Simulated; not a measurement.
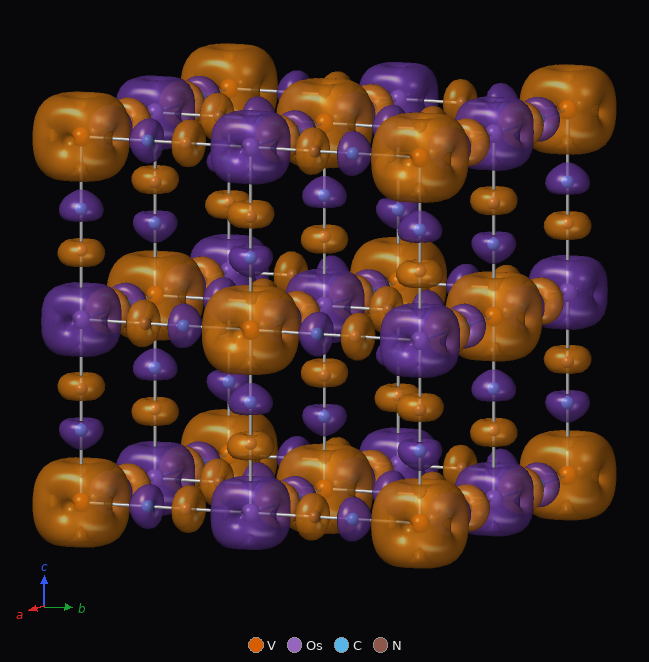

VOsC6N6. Isosurfaces of the spin density (up minus down) at +0.02 (orange) and −0.02 e/Å³ (purple), seen slightly off an axis. Sticks mark near contacts.

Space group Fm-3m; a structure generated by program, which may or may not match a known phase; spin-polarised.

All numbers below come from DFT PBE, scalar-relativistic, plane waves, PAW.

Core electrons are frozen (PAW), and the valence fields are smoothed inside the atomic spheres.

> Which atoms carry the moments, and with what signs?

The largest spin moments sit on V: +1.0 μB (×4) in one cell of 56 atoms, with smaller moments on other sites: Os (up to −0.28 μB): parallel moments on the main sites in this solution. The cell of the calculation (14 atoms) carries 1.0 μB of net spin moment.

The run behind this (14 atoms in its input, 3 SCF iterations) took 5.4 min on one thread of Intel Xeon at 2.5 GHz (Skylake/Cascade Lake), with a peak memory of 1.4 GiB. The host was shared, and the program was a development build.
